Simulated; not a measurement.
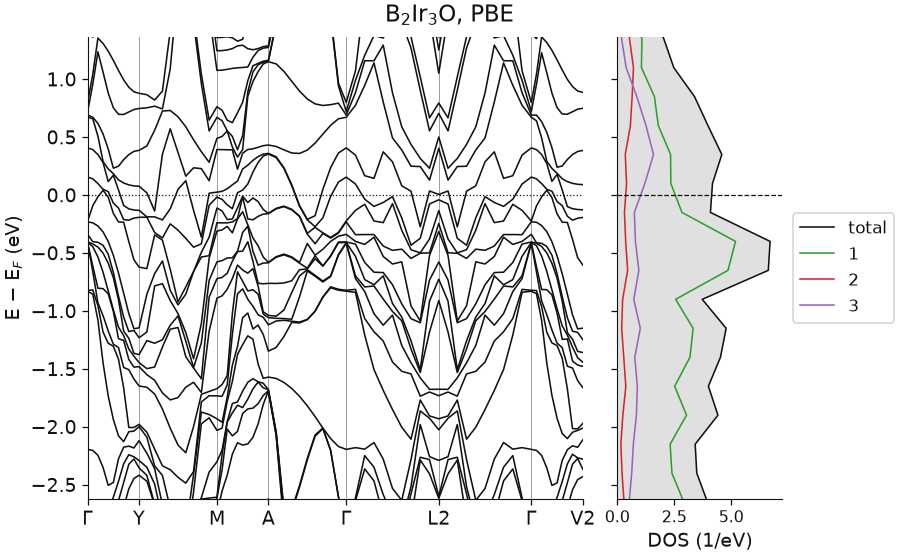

Band structure and density of states. Energies are counted from the Fermi level. The path runs straight from each named point to the next. The partial curves are projected on Löwdin-orthogonalised atomic shells.

Structure: B2Ir3O, space group C2/m (No. 12), 6 atoms in the cell, a structure borrowed from another compound.

DFT with PBE, PAW plane waves, 4×4×6 k mesh, 420 eV cutoff, Fermi-Dirac smearing of 0.1 eV.

The numbered curves are projections. Which is which? The candidates: B 2p, Ir 5d, O 2p.

1 is Ir 5d; 2 is B 2p; 3 is O 2p.

Is there a gap at the Fermi level?

A metal: bands cross the Fermi level along this path.

The run is magnetic, with a net spin moment of 2.1 μB a cell, so time reversal doesn't pair the spinor levels. The structure was built from a prototype or by substitution, so it need not be a known phase. Some starting moments didn't survive the run. The cell is at 83 GPa in this functional.

Run time: the run behind this (6 atoms in its input) needed 60 s on 2 threads (processor not recorded). Launch command: `dft run input.yaml --threads 2 --pin off --max-ram 5120MiB --backend cpu --events-out ev --progress --plain --runs-dir out`. The program was a development build.
